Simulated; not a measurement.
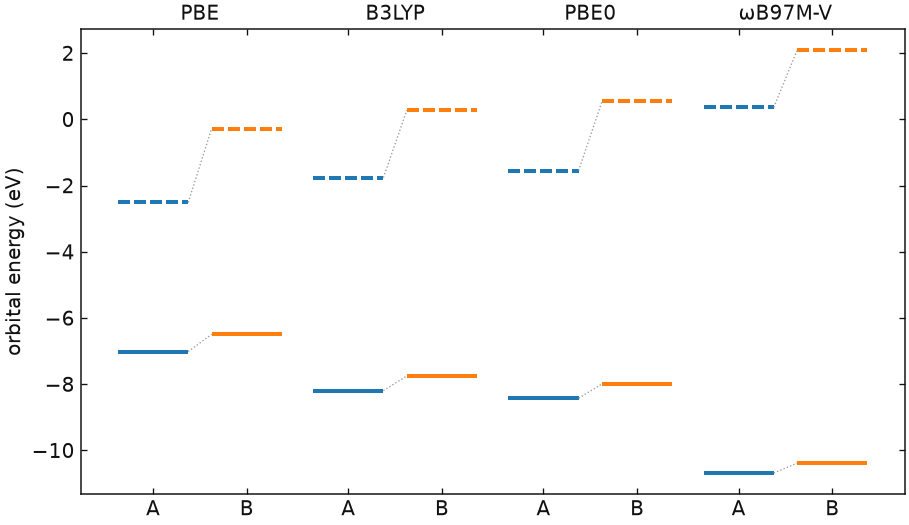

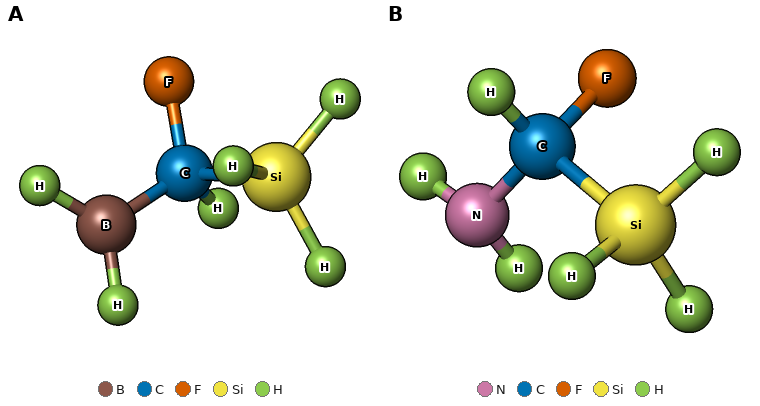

One change: A, CH₆BFSi (SMILES B[C@@H](F)[SiH3]), becomes B, CH₆FNSi (SMILES N[C@H](F)[SiH3]). BH₂ on C is replaced by NH₂. HOMO (solid) and LUMO (dashed) computed in def2-TZVPP at PBE0-D4/def2-TZVP geometries, both minima by their frequencies, gas phase. Empty levels above zero depend strongly on the basis.

What does the change do to HOMO and LUMO?

Answer. PBE: the HOMO rises by 0.52 eV, the LUMO rises by 2.23 eV, and the separation goes from 4.51 to 6.22 eV. B3LYP: the HOMO rises by 0.45 eV, the LUMO rises by 2.04 eV, and the separation goes from 6.44 to 8.03 eV. PBE0: the HOMO rises by 0.43 eV, the LUMO rises by 2.09 eV, and the separation goes from 6.87 to 8.54 eV. ωB97M-V: the HOMO rises by 0.30 eV, the LUMO rises by 1.73 eV, and the separation goes from 11.05 to 12.48 eV.

Do the functionals agree on the effect?

Answer. They agree on the direction for both levels; the HOMO shift lies between 0.30 and 0.52 eV and the LUMO shift between 1.73 and 2.23 eV, while the separations themselves differ by up to 6.5 eV between functionals.
